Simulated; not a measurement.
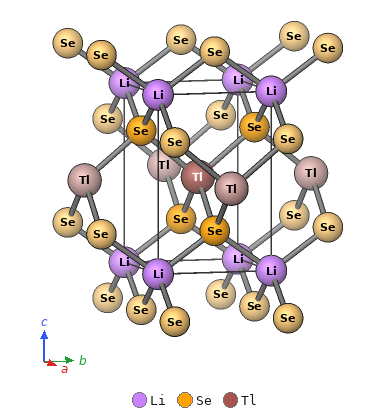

View slightly off an axis, drawn as a ball-and-stick model. The conventional unit cell is outlined; an atom on or near a face, edge or corner is repeated at each equivalent position. Neighbours across the faces are drawn wherever a bond reaches them, in fainter colours.

LiTlSe₂, space group P-4m2 (No. 115), a = 4.110 Å, b = 4.110 Å, c = 6.271 Å, α = 90.00°, β = 90.00°, γ = 90.00°. The model was built from a structure type filled with these elements by a generator (whether the compound takes this form wasn't checked). The cell was then strained or its atoms displaced on purpose. It went into a calculation with the program.

This one geometry was computed with an electronic-structure code (DFT, plane waves, PAW) at three levels of theory: r2SCAN, HSE06 and PBE. It was relaxed with r2SCAN and then strained.

Question: Which level gives the highest pressure at this volume, and what does that say about its equilibrium volume?

Answer: Highest: PBE (2.5 GPa), which points to the largest equilibrium volume. Lowest, with the smallest volume: r2SCAN (1.2 GPa) and HSE06 (0.8 GPa). Levels within 0.5 GPa of each other can't be told apart.

Question: How does the band gap change with the level of theory?

Answer: PBE: a gap of 0.51 eV, direct; r2SCAN: a gap of 0.80 eV, direct; HSE06: a gap of 1.28 eV, direct.

Question: Collect the results in a table.

Answer:
| level | cutoff (eV) | k-mesh of the run's cell | gap (eV) | pressure (GPa) |
| --- | --- | --- | --- | --- |
| r2SCAN | 500 | 6×6×4 | 0.80 | 1.2 |
| HSE06 | 420 | 4×4×4 | 1.28 | 0.8 |
| PBE | 420 | 6×6×4 | 0.51 | 2.5 |

Gaps are taken on the k-mesh, the band path or extra points of each run.

Wall time of the runs with 4 atoms in the input: PBE single point, 3.2 s; r2SCAN single point, 6.5 s; HSE06 single point, 70 s. They ran on 4 threads (processor not recorded). Each time covers all that its run computed. The program was a development build.
